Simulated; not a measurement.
**Br on Pt(111): change of the work function**

Wanted: Δφ(θ) for Br/Pt(111), starting from the fcc site.

Main program and level: unnamed code; plane-wave DFT, PBE, built-in PAW.

### 1. Starting point

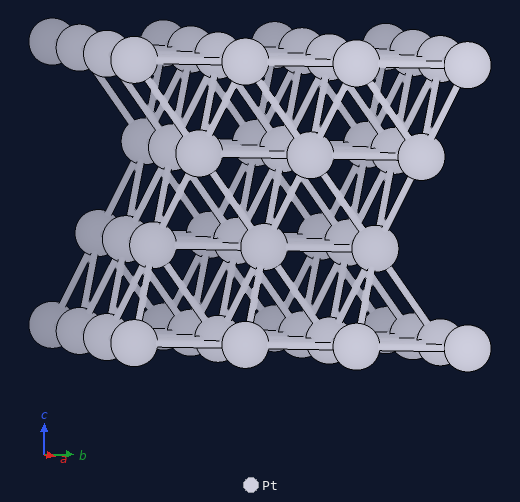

Start, viewed from the side, with the c axis up; platinum light grey. 3×3×1 cells are drawn. Some periodic images of atoms are drawn too.

The cell holds 4 atoms: 4 Pt. Its edges and angles: a = 2.772 Å, b = 2.772 Å, c = 24.790 Å, α = 90.0°, β = 90.0°, γ = 60.0°. Vacuum lies along c.

Coordinates:

```cif
data_structure
_symmetry_space_group_name_H-M 'P 1'
_symmetry_Int_Tables_number 1
_cell_length_a 2.7719
_cell_length_b 2.7719
_cell_length_c 24.7896
_cell_angle_alpha 90.000
_cell_angle_beta 90.000
_cell_angle_gamma 60.000
_cell_volume 164.95
loop_
_atom_site_label
_atom_site_type_symbol
_atom_site_fract_x
_atom_site_fract_y
_atom_site_fract_z
_atom_site_occupancy
Pt1 Pt 0.00000 0.00000 0.36305 1
Pt2 Pt 0.33333 0.33333 0.45435 1
Pt3 Pt 0.66667 0.66667 0.54565 1
Pt4 Pt 0.00000 0.00000 0.63695 1
```

### 2. The clean slab

The bare slab comes first, as the zero from which every change is counted. The two lowest layers are held at bulk places and the upper ones relax. The dipole correction removes the false field that a one-sided slab makes across the periodic vacuum, so each face gets a flat vacuum level of its own.

Input file input.yaml:

```yaml
crystal:
  lattice:
    - [2.7718585823, 0.0, 0.0]
    - [1.3859292911, 2.4004999479, 0.0]
    - [0.0, 0.0, 24.7896391657]
  atoms:
    - { symbol: Pt, position: [0.0, 0.0, 0.3630549013] }
    - { symbol: Pt, position: [0.3333333333, 0.3333333333, 0.4543516338] }
    - { symbol: Pt, position: [0.6666666667, 0.6666666667, 0.5456483662] }
    - { symbol: Pt, position: [0.0, 0.0, 0.6369450987] }
kpoints:
  mp_grid: { grid: [12, 12, 1] }
hamiltonian:
  xc: pbe
scf:
  occupations: { method: fermi_dirac, width: 0.1 }
  convergence: { dr2_threshold: 1.0e-08 }
efield:
  axis: 3
  dipole_correction: true
  ramp_position: 0.97
  ramp_width: 0.06
relax:
  f_tol: 0.02
  max_steps: 60
  constraints: [{ sites: [0, 1] }]
output:
  write_potential: true
  write_density: true
  volumetric_format: npy
```

On the command line:

```
> dft run input.yaml --threads 4 --pin off --max-ram 16384MiB --backend cpu --events-out ev --progress --plain --runs-dir out
```

Numbers of over 12 decimals in the logs are rounded to 6 here.

What it wrote:

```text
Engine: dft, aarch64-unknown-linux-gnu
Pseudopotentials: kind: paw
Pseudopotential: Pt, paw, valence charge 18, recommended cutoff 420 eV (normal), Pt.paw
Functional definition: PBE
  parameter kappa = 0.804
  parameter beta = 0.066725
  exchange = pbe_x(kappa = kappa, mu = beta*pi^2/3)
  correlation = pbe_c(beta = beta)
Crystal: 4 atoms, lattice volume = 164.946 Å³
Basis set: ecut = 420 eV, 3263 PW (Γ), exchange–correlation on 40×40×360 points (8 copies of the dense FFT grid, shifted against one another)
Bands: 44, of which v1, the nominal top of the filled ones, is band 36 counted from 1 (35 counted from 0)
Symmetry: 6 space group operations
k-points: 19 of 144 (time reversal used)
Non-local potential: Pt, projectors of the file, l = 0: 3, l = 1: 2, l = 2: 2, l = 3: 1
PAW form: soft (Blöchl's): semilocal exchange-correlation on the pseudo side does not see the compensation charge
PAW one-centre angular grid: Pt, 590 points (default); XC on 64 Gauss nodes
Initial density: superposition of atomic densities (neutral atoms: chi_scale 0, normalization atom), corrected by the library's trained network
Initial wavefunctions: pseudopotential atomic-orbital guess
Functional: x = pbe(κ = 0.804, μ = 0.219515), c = pbe(β = 0.066725)
SCF iter   1: F=—  HF=-50090.991717 eV  |F-HF|=—  |Δ(HF+E_count)|=         —  Δρ=5.75e-3  dr2=3.09e-1  ethr=1.77e-3  p=-0.000 e·Å  D=-7.16e-15 V/Å  ΔV_dip=0.00 eV  dr2_dipole=3.81e-7  V_vac-E_F(+/−)=5.23/5.23 eV  ⟨swp⟩=8.8  Hψ=3876  notcnv=0  defer=3
efield: sawtooth ramp at fractional position 0.9700 (set: `efield.ramp_position`, or a place that a band, a saddle search or an elastic batch's reference lends), width 0.0600; the density the first Hamiltonian is built on has a dipole p = -0.000 e·Å; the dipole correction subtracts the counter field D = -7.16e-15 V/Å, which shifts the + side's vacuum level by +0.00 eV against the − side's; the planar-averaged density in the ramp window peaks in size at 7.4e-6 e/Å³
preconditioner: auto → LDOS  [metal: Δε(μ)=0.021 eV  Ē_g=7.789 eV  σ=0.100 eV  W_gap=0.05  n_scr=18 (ndim 8)  ℏωp=18.3 eV  f_vac=0.582  D(μ)=6.47/eV (n_scr^D=38)  β→1.0]
SCF iter   2: F=—  HF=-50090.990102 eV  |F-HF|=—  |Δ(HF+E_count)|=   1.61e-3  Δρ=3.29e-3  dr2=3.42e-2  ethr=4.29e-4  p=-0.000 e·Å  D=-9.35e-6 V/Å  ΔV_dip=0.00 eV  dr2_dipole=9.91e-8  V_vac-E_F(+/−)=5.71/5.71 eV  ⟨swp⟩=2.5  Hψ=1067  notcnv=0  defer=17
SCF iter   3: F=—  HF=-50090.987444 eV  |F-HF|=—  |Δ(HF+E_count)|=   2.66e-3  Δρ=1.41e-3  dr2=2.98e-2  ethr=4.75e-5  p=0.000 e·Å  D=7.75e-6 V/Å  ΔV_dip=-0.00 eV  dr2_dipole=2.74e-8  V_vac-E_F(+/−)=5.60/5.60 eV  ⟨swp⟩=2.6  Hψ=1528  notcnv=0  defer=17
SCF iter   4: F=—  HF=-50090.985222 eV  |F-HF|=—  |Δ(HF+E_count)|=   2.22e-3  Δρ=6.04e-4  dr2=1.66e-3  ethr=4.14e-5  p=-0.000 e·Å  D=-5.42e-7 V/Å  ΔV_dip=0.00 eV  dr2_dipole=9.16e-11  V_vac-E_F(+/−)=5.69/5.69 eV  ⟨swp⟩=2.1  Hψ=1183  notcnv=0  defer=17
SCF iter   5: F=—  HF=-50090.985125 eV  |F-HF|=—  |Δ(HF+E_count)|=   9.70e-5  Δρ=2.71e-4  dr2=8.45e-5  ethr=2.30e-6  p=-0.000 e·Å  D=-3.90e-7 V/Å  ΔV_dip=0.00 eV  dr2_dipole=9.10e-10  V_vac-E_F(+/−)=5.68/5.68 eV  ⟨swp⟩=2.7  Hψ=1289  notcnv=0  defer=17
SCF iter   6: F=—  HF=-50090.985171 eV  |F-HF|=—  |Δ(HF+E_count)|=   4.56e-5  Δρ=4.16e-5  dr2=6.87e-6  ethr=1.17e-7  p=-0.000 e·Å  D=-3.58e-7 V/Å  ΔV_dip=0.00 eV  dr2_dipole=4.46e-10  V_vac-E_F(+/−)=5.66/5.66 eV  ⟨swp⟩=2.3  Hψ=1289  notcnv=0  defer=17
SCF iter   7: F=—  HF=-50090.985173 eV  |F-HF|=—  |Δ(HF+E_count)|=   1.85e-6  Δρ=1.19e-5  dr2=1.38e-7  ethr=9.54e-9  p=-0.000 e·Å  D=-5.42e-8 V/Å  ΔV_dip=0.00 eV  dr2_dipole=9.52e-11  V_vac-E_F(+/−)=5.66/5.66 eV  ⟨swp⟩=2.1  Hψ=1237  notcnv=0  defer=15
SCF iter   8: F=-50090.985173 eV  HF=-50090.985173 eV  |F-HF|=5.49e-8  |Δ(HF+E_count)|=   2.85e-7  Δρ=3.95e-6  dr2=8.81e-9  ethr=1.39e-11  p=-0.000 e·Å  D=-3.69e-9 V/Å  ΔV_dip=0.00 eV  dr2_dipole=1.60e-11  V_vac-E_F(+/−)=5.66/5.66 eV  ⟨swp⟩=8.6  Hψ=6861  notcnv=0
SCF 1 converged in 8 iterations: F = -50090.985173 eV  dr2 = 8.81e-9
  greatest PAW one-centre occupation: 1.000 electrons in one spin orbital (limit 2), on the Pt atom at site 2 (counted from 0), in its partial waves of l = 0
relax step   1: F+E_penalty+E_count = -50090.98517332 eV  Δ(F+E_penalty+E_count) = +0.000e0 eV  max|allowed force component| = 4.882e-1 eV/Å  Δτ_max = 0.0000 Å  (8 SCF iters, accepted)
Initial density: handed on by an earlier stage of this run
Initial wavefunctions: those handed on with the density
iter 1 solved again at ethr=6.41e-4 eV; its pass at ethr=3.10e-3 eV (dr2=4.62e-1 eV) is discarded
SCF iter   1: F=—  HF=-50091.029097 eV  |F-HF|=—  |Δ(HF+E_count)|=         —  Δρ=1.16e-2  dr2=4.80e-1  ethr=6.41e-4  p=0.000 e·Å  D=2.66e-7 V/Å  ΔV_dip=-0.00 eV  dr2_dipole=1.45e-1  V_vac-E_F(+/−)=5.71/5.71 eV  ⟨swp⟩=1.3  Hψ=3370  notcnv=0  defer=8
efield: sawtooth ramp at fractional position 0.9700 (set: `efield.ramp_position`, or a place that a band, a saddle search or an elastic batch's reference lends), width 0.0600; the density the first Hamiltonian is built on has a dipole p = 0.000 e·Å; the dipole correction subtracts the counter field D = 2.66e-7 V/Å, which shifts the + side's vacuum level by -0.00 eV against the − side's; the planar-averaged density in the ramp window peaks in size at 3.0e-6 e/Å³
preconditioner: auto → LDOS  [metal: Δε(μ)=0.019 eV  Ē_g=7.721 eV  σ=0.100 eV  W_gap=0.05  n_scr=18 (ndim 8)  ℏωp=18.3 eV  f_vac=0.575  D(μ)=6.64/eV (n_scr^D=50)  β→1.0]
SCF iter   2: F=—  HF=-50091.023852 eV  |F-HF|=—  |Δ(HF+E_count)|=   5.24e-3  Δρ=5.67e-3  dr2=1.45e-1  ethr=6.41e-4  p=0.004 e·Å  D=4.87e-3 V/Å  ΔV_dip=-0.12 eV  dr2_dipole=2.41e-2  V_vac-E_F(+/−)=5.55/5.67 eV  ⟨swp⟩=2.2  Hψ=1413  notcnv=0  defer=8
SCF iter   3: F=—  HF=-50091.004026 eV  |F-HF|=—  |Δ(HF+E_count)|=   1.98e-2  Δρ=2.86e-3  dr2=4.20e-2  ethr=2.02e-4  p=-0.007 e·Å  D=-7.20e-3 V/Å  ΔV_dip=0.18 eV  dr2_dipole=8.42e-5  V_vac-E_F(+/−)=5.86/5.68 eV  ⟨swp⟩=2.5  Hψ=1442  notcnv=0  defer=8
SCF iter   4: F=—  HF=-50090.997103 eV  |F-HF|=—  |Δ(HF+E_count)|=   6.92e-3  Δρ=9.64e-4  dr2=2.01e-3  ethr=5.84e-5  p=-0.003 e·Å  D=-3.38e-3 V/Å  ΔV_dip=0.08 eV  dr2_dipole=4.64e-5  V_vac-E_F(+/−)=5.76/5.68 eV  ⟨swp⟩=2.2  Hψ=1278  notcnv=0  defer=9
SCF iter   5: F=—  HF=-50090.996566 eV  |F-HF|=—  |Δ(HF+E_count)|=   5.37e-4  Δρ=2.91e-4  dr2=3.62e-4  ethr=2.79e-6  p=-0.003 e·Å  D=-2.80e-3 V/Å  ΔV_dip=0.07 eV  dr2_dipole=2.93e-5  V_vac-E_F(+/−)=5.74/5.68 eV  ⟨swp⟩=2.4  Hψ=1502  notcnv=0  defer=14
[...]
SCF iter   5: F=—  HF=-50091.007567 eV  |F-HF|=—  |Δ(HF+E_count)|=   1.08e-4  Δρ=1.80e-4  dr2=2.14e-4  ethr=1.16e-6  p=-0.001 e·Å  D=-7.97e-4 V/Å  ΔV_dip=0.02 eV  dr2_dipole=3.83e-6  V_vac-E_F(+/−)=5.69/5.67 eV  ⟨swp⟩=3.1  Hψ=1402  notcnv=0  defer=18
SCF iter   6: F=—  HF=-50091.007565 eV  |F-HF|=—  |Δ(HF+E_count)|=   1.81e-6  Δρ=9.20e-5  dr2=5.87e-5  ethr=2.97e-7  p=-0.001 e·Å  D=-1.00e-3 V/Å  ΔV_dip=0.02 eV  dr2_dipole=6.27e-8  V_vac-E_F(+/−)=5.70/5.67 eV  ⟨swp⟩=1.1  Hψ=836  notcnv=0  defer=18
SCF iter   7: F=—  HF=-50091.007553 eV  |F-HF|=—  |Δ(HF+E_count)|=   1.18e-5  Δρ=3.49e-5  dr2=1.06e-5  ethr=8.15e-8  p=-0.001 e·Å  D=-1.10e-3 V/Å  ΔV_dip=0.03 eV  dr2_dipole=8.90e-8  V_vac-E_F(+/−)=5.70/5.67 eV  ⟨swp⟩=1.2  Hψ=849  notcnv=0  defer=18
SCF iter   8: F=—  HF=-50091.007547 eV  |F-HF|=—  |Δ(HF+E_count)|=   6.41e-6  Δρ=1.21e-5  dr2=9.31e-7  ethr=1.47e-8  p=-0.001 e·Å  D=-1.07e-3 V/Å  ΔV_dip=0.03 eV  dr2_dipole=4.31e-9  V_vac-E_F(+/−)=5.70/5.67 eV  ⟨swp⟩=1.3  Hψ=862  notcnv=0  defer=18
SCF iter   9: F=—  HF=-50091.007565 eV  |F-HF|=—  |Δ(HF+E_count)|=   1.86e-5  Δρ=4.45e-6  dr2=4.79e-8  ethr=1.29e-9  p=-0.001 e·Å  D=-1.05e-3 V/Å  ΔV_dip=0.03 eV  dr2_dipole=1.77e-11  V_vac-E_F(+/−)=5.70/5.67 eV  ⟨swp⟩=2.0  Hψ=1206  notcnv=0  defer=17
SCF iter  10: F=-50091.007565 eV  HF=-50091.007565 eV  |F-HF|=8.49e-9  |Δ(HF+E_count)|=   3.09e-8  Δρ=1.25e-6  dr2=6.34e-9  ethr=1.39e-11  p=-0.001 e·Å  D=-1.05e-3 V/Å  ΔV_dip=0.03 eV  dr2_dipole=6.37e-10  V_vac-E_F(+/−)=5.70/5.67 eV  ⟨swp⟩=10.8  Hψ=6133  notcnv=0
SCF 3 converged in 10 iterations: F = -50091.007565 eV  dr2 = 6.34e-9
relax step   3: F+E_penalty+E_count = -50091.00756550 eV  Δ(F+E_penalty+E_count) = -1.103e-2 eV  max|allowed force component| = 7.115e-2 eV/Å  Δτ_max = 0.0918 Å  (10 SCF iters, accepted)
SCF iter   1: F=—  HF=-50091.008192 eV  |F-HF|=—  |Δ(HF+E_count)|=         —  Δρ=8.74e-4  dr2=5.06e-3  ethr=8.17e-5  p=-0.001 e·Å  D=-1.05e-3 V/Å  ΔV_dip=0.03 eV  dr2_dipole=1.69e-3  V_vac-E_F(+/−)=5.70/5.68 eV  ⟨swp⟩=2.1  Hψ=1462  notcnv=0  defer=18
efield: sawtooth ramp at fractional position 0.9700 (set: `efield.ramp_position`, or a place that a band, a saddle search or an elastic batch's reference lends), width 0.0600; the density the first Hamiltonian is built on has a dipole p = -0.001 e·Å; the dipole correction subtracts the counter field D = -1.05e-3 V/Å, which shifts the + side's vacuum level by +0.03 eV against the − side's; the planar-averaged density in the ramp window peaks in size at 2.0e-6 e/Å³
preconditioner: auto → LDOS  [metal: Δε(μ)=0.023 eV  Ē_g=7.759 eV  σ=0.100 eV  W_gap=0.06  n_scr=18 (ndim 8)  ℏωp=18.3 eV  f_vac=0.578  D(μ)=6.69/eV (n_scr^D=50)  β→1.0]
SCF iter   2: F=—  HF=-50091.008116 eV  |F-HF|=—  |Δ(HF+E_count)|=   7.63e-5  Δρ=3.88e-4  dr2=1.13e-3  ethr=7.03e-6  p=-0.001 e·Å  D=-6.34e-4 V/Å  ΔV_dip=0.02 eV  dr2_dipole=3.13e-4  V_vac-E_F(+/−)=5.69/5.67 eV  ⟨swp⟩=2.1  Hψ=1263  notcnv=0  defer=18
SCF iter   3: F=—  HF=-50091.008027 eV  |F-HF|=—  |Δ(HF+E_count)|=   8.81e-5  Δρ=2.54e-4  dr2=3.19e-4  ethr=1.57e-6  p=-0.002 e·Å  D=-1.78e-3 V/Å  ΔV_dip=0.04 eV  dr2_dipole=1.14e-6  V_vac-E_F(+/−)=5.72/5.67 eV  ⟨swp⟩=2.1  Hψ=1334  notcnv=0  defer=18
SCF iter   4: F=—  HF=-50091.007979 eV  |F-HF|=—  |Δ(HF+E_count)|=   4.87e-5  Δρ=5.52e-5  dr2=1.73e-5  ethr=4.43e-7  p=-0.001 e·Å  D=-1.25e-3 V/Å  ΔV_dip=0.03 eV  dr2_dipole=8.32e-7  V_vac-E_F(+/−)=5.70/5.67 eV  ⟨swp⟩=2.6  Hψ=1384  notcnv=0  defer=18
SCF iter   5: F=—  HF=-50091.007980 eV  |F-HF|=—  |Δ(HF+E_count)|=   1.25e-6  Δρ=2.60e-5  dr2=4.55e-6  ethr=2.40e-8  p=-0.001 e·Å  D=-1.28e-3 V/Å  ΔV_dip=0.03 eV  dr2_dipole=1.21e-7  V_vac-E_F(+/−)=5.70/5.67 eV  ⟨swp⟩=2.7  Hψ=1356  notcnv=0  defer=18
SCF iter   6: F=—  HF=-50091.007983 eV  |F-HF|=—  |Δ(HF+E_count)|=   2.75e-6  Δρ=1.36e-5  dr2=1.32e-6  ethr=6.32e-9  p=-0.001 e·Å  D=-1.27e-3 V/Å  ΔV_dip=0.03 eV  dr2_dipole=2.79e-9  V_vac-E_F(+/−)=5.70/5.67 eV  ⟨swp⟩=1.2  Hψ=826  notcnv=0  defer=18
SCF iter   7: F=—  HF=-50091.007983 eV  |F-HF|=—  |Δ(HF+E_count)|=   1.03e-7  Δρ=5.23e-6  dr2=2.30e-7  ethr=1.84e-9  p=-0.001 e·Å  D=-1.26e-3 V/Å  ΔV_dip=0.03 eV  dr2_dipole=3.75e-9  V_vac-E_F(+/−)=5.70/5.67 eV  ⟨swp⟩=1.2  Hψ=830  notcnv=0  defer=18
SCF iter   8: F=—  HF=-50091.007983 eV  |F-HF|=—  |Δ(HF+E_count)|=   2.13e-8  Δρ=1.98e-6  dr2=1.77e-8  ethr=3.19e-10  p=-0.001 e·Å  D=-1.27e-3 V/Å  ΔV_dip=0.03 eV  dr2_dipole=2.49e-10  V_vac-E_F(+/−)=5.70/5.67 eV  ⟨swp⟩=1.3  Hψ=909  notcnv=0  defer=18
SCF iter   9: F=-50091.007983 eV  HF=-50091.007983 eV  |F-HF|=3.28e-9  |Δ(HF+E_count)|=   1.65e-8  Δρ=5.76e-7  dr2=7.83e-10  ethr=1.39e-11  p=-0.001 e·Å  D=-1.27e-3 V/Å  ΔV_dip=0.03 eV  dr2_dipole=4.15e-12  V_vac-E_F(+/−)=5.70/5.67 eV  ⟨swp⟩=9.9  Hψ=5738  notcnv=0
SCF 4 converged in 9 iterations: F = -50091.007983 eV  dr2 = 7.83e-10
relax step   4: F+E_penalty+E_count = -50091.00798290 eV  Δ(F+E_penalty+E_count) = -4.174e-4 eV  max|allowed force component| = 3.487e-4 eV/Å  Δτ_max = 0.0131 Å  (9 SCF iters, accepted)
NSCF: frozen V_eff on 19 k-points
the band table was solved once a step of the walk had ended and its energy, with any forces and stress, was formed, with the checks that follow a solve (4584 applications of the Hamiltonian). They found nothing against the state; the energy, forces and stress were not computed again (output.eigenvalues in the input reference)
SCF converged after 9 iterations
Free energy (F): -50091.007983 eV
Harris-Foulkes:  -50091.007983 eV  (|F-HF|=3.28e-9)
Internal energy: -50090.790083 eV  (E = F + TS)
E sigma→0 (E₀):  -50090.899033 eV
Entropy (-TS):   -0.217900 eV (-54.475 meV/atom)
Fermi energy:    4.900471 eV
Dipole field:    D = -0.001269 V/Å  (p = -0.001156 e·Å, saw-weighted, corrected)
Work function:   Φ+ = 5.7030 eV   Φ− = 5.6716 eV
Levels:          The Fermi level and band energies are counted from a zero that moves with the ramp; work functions are not
--- Per-component energies (eV) ---
  E_band       = -1818.910560
  E_kinetic    = 2546.761399
  E_local      = -123966.042925  (includes V_loc(G=0)·N_el)
  E_nonlocal   = 800.189997
  E_hartree    = 60581.101335
  E_xc         = -1044.614578
  E_vxc        = -1207.827318  (∫ρ·V_xc dr)
  E_paw        = -37816.082999  (= ΣΔE_a)
  E_vpaw       = -1154.195293  (= ΣTr[D̂ρ^β])
  E_aug_tail   = 0.000812  (compensation charges beyond the density's cutoff)
  E_efield     = 0.000001  (sawtooth field / dipole correction)
  E_vefield    = 0.003642  (∫n·V_field dr)
  E_ewald      = 48807.896875
  E_smearing   = -0.217900  (= −TS)
  E_closure    = -0.000000  (closes the sum)
  Σ components = -50091.007983   (vs F -50091.007983, Δ=0.00e0)
--- Forces (eV/Å), atoms counted from 1 ---
  atom   1  Pt    -0.00000000    -0.00000000    -0.48014120
  atom   2  Pt     0.00000000    -0.00000000     0.47992532
  atom   3  Pt    -0.00000000    -0.00000000     0.00034872
  atom   4  Pt     0.00000000     0.00000000    -0.00014185
  max |Σ_I F_I| component: 9.01e-6 eV/Å
--- Band table (eV; the first three rows and the last of 19) ---
  k-point 0: bands = [... 32 lower, 3.3721, 3.7295, 3.7295, 4.4538, 4.4538, 4.4677, 4.8736, 4.8736, ... 4 higher]
  k-point 1: bands = [... 32 lower, 3.2564, 3.5694, 3.7370, 3.8498, 4.2372, 4.4477, 4.8839, 5.4119, ... 4 higher]
  k-point 2: bands = [... 32 lower, 3.0456, 3.1540, 3.4980, 3.7132, 4.4250, 4.6025, 4.9064, 6.3631, ... 4 higher]
  k-point 18: bands = [... 32 lower, 4.2535, 4.5924, 4.6084, 4.6216, 9.8513, 9.8824, 9.8903, 10.6257, ... 4 higher]
--- Relaxed structure (4 steps of the walk, 4 accepted, 0 SCFs on fresh bases) ---
  F+E_penalty+E_count = -50091.00798290 eV   max|allowed force component| = 3.487e-4 eV/Å
  atoms:
    - { symbol: Pt, position: [0.0, 0.0, 0.363055] }
    - { symbol: Pt, position: [0.333333, 0.333333, 0.454352] }
    - { symbol: Pt, position: [0.666667, 0.666667, 0.547405] }
    - { symbol: Pt, position: [1.786073762132227e-18, -8.930368810661091e-19, 0.641619] }
```

The job ended after 19 s (4 threads of Arm Neoverse V1, shared host; peak memory 0.49 GiB; 70 s of CPU time).

Relaxation path:

| step | energy less that of the first step (eV) | largest force component (eV/Å) |
| --- | --- | --- |
| 1 | 0.0000 | 0.4882 |
| 2 | -0.0114 | 0.3306 |
| 3 | -0.0224 | 0.0711 |
| 4 | -0.0228 | 0.0003 |

The run keeps the 6 symmetry operations that it works with, so distortions that break them were not tested.

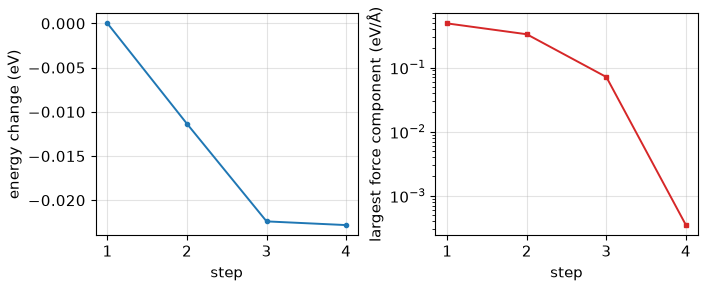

Energy and largest force along the relaxation.

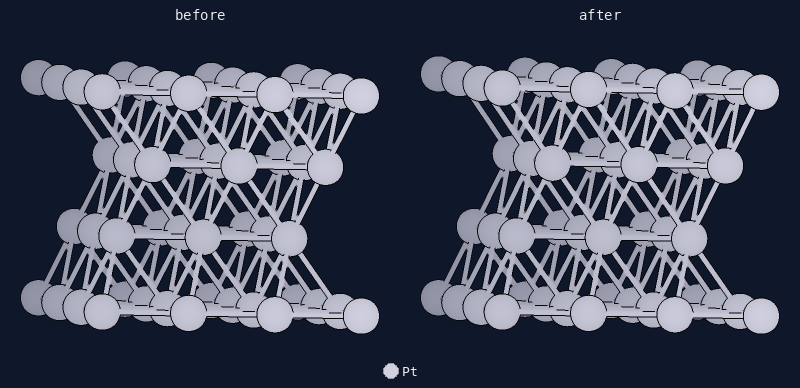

The structure before and after the relaxation, drawn at the same scale.

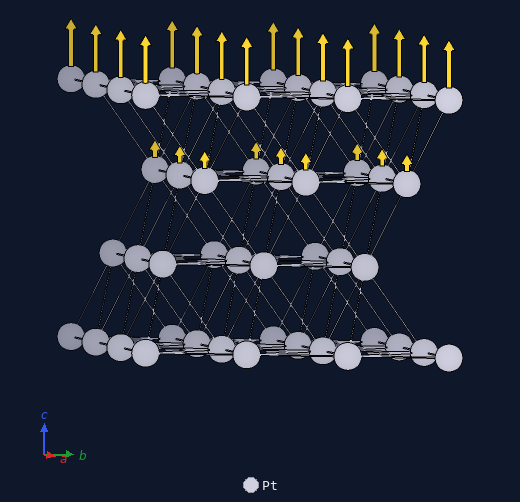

Displacements in the relaxation, exaggerated; the longest in the cell stands for 0.12 Å. 3×3×1 cells are drawn. Some periodic images of atoms are drawn too.

The atoms that moved most (Å):

| atom | dx | dy | dz | length |
| --- | --- | --- | --- | --- |
| Pt4 | 0.000 | 0.000 | 0.116 | 0.116 |
| Pt3 | 0.000 | 0.000 | 0.044 | 0.044 |

Numbers from this step:

* energy at zero smearing: -50090.8990 eV
* work function, upper face: 5.703 eV
* work function, lower face: 5.672 eV
* dipole along the normal: -0.001156 e·Å
* step between the vacuum levels: 0.03145 eV

Running mean over 2.263 Å of the planar mean; the ramp of the sawtooth is left out. Electron's electrostatic potential energy less the Fermi level against z:

| z (Å) | electron's electrostatic potential energy less the Fermi level (eV) |
| --- | --- |
| 4 | 5.67 |
| 6 | 5.61 |
| 8 | -4.97 |
| 10 | -12.1 |
| 12 | -11.8 |
| 14 | -11.8 |
| 16 | -11.3 |
| 18 | 4.90 |
| 20 | 5.70 |

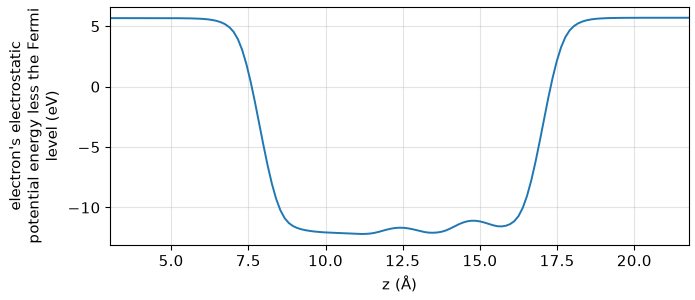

Electron's electrostatic potential energy less the Fermi level against z.

The relaxation took 4 steps and lowered the energy by 0.023 eV; the largest force on the free atoms ends at 3.5e-4 eV/Å.

The work function of the upper face is 5.70 eV.

[end of part 1 of 4]

[Logs are printed without paths, hosts, clocks, repeated set-up lines and the standing remarks that a program may print on its own settings, such as how far it seeks lower states.]

[Hosts, paths, dates, database ids (printed as entryN), source tags and the programs' standing remarks are cut or masked in the printed files.]

[Maps of the electrostatic potential energy from the program leave out the sawtooth potential of an applied field or a dipole correction, so their vacuum need not be flat; planar profiles and work functions include it.]
